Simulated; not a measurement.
# Band structure of 1T-SnI₂ monolayer in an electric field

1T-SnI₂ monolayer; a = 4.466 Å in the plane. Calculated with the PBE functional (a plane-wave cutoff of 420 eV and 12 × 12 × 1 k-points). The field stands at right angles to the layer. Each panel has its zero at its own valence-band top.

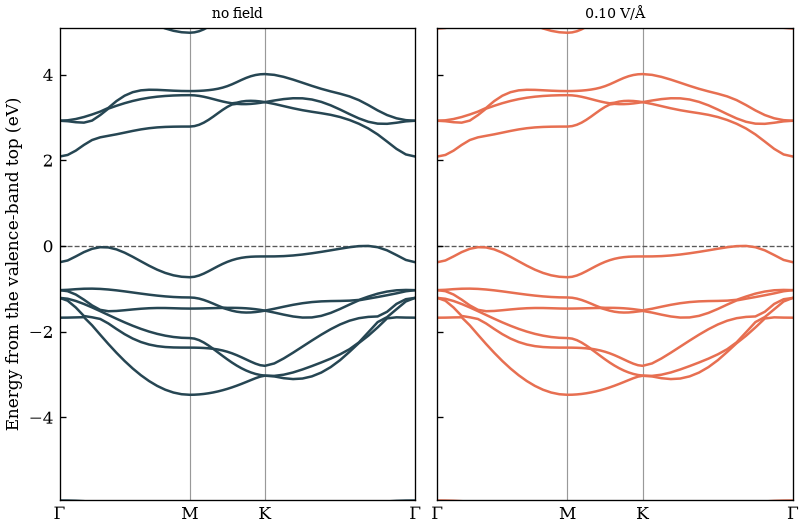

```
   field  gap on the path (eV)  smallest vertical gap (eV)                                     valence top  conduction bottom
no field                  2.09                        2.46  between Γ and K (about 31 % of the way from Γ)                  Γ
0.10 V/Å                  2.09                        2.46  between Γ and K (about 31 % of the way from Γ)                  Γ
```

The gap on this path changes by less than 0.01 eV. Gaps from PBE tend to fall short of measured ones, often by a third or more. Spin–orbit coupling is left out.

What the underlying runs cost (PBE-D3(BJ), SnI2, 3 atoms, k-mesh 12×12×1, cutoff 420 eV), all on 2 threads of Arm Neoverse V1, shared host:

| run | wall time |
| --- | --- |
| SCF, bands and DOS | 24 s |
| SCF and bands | 25 s |
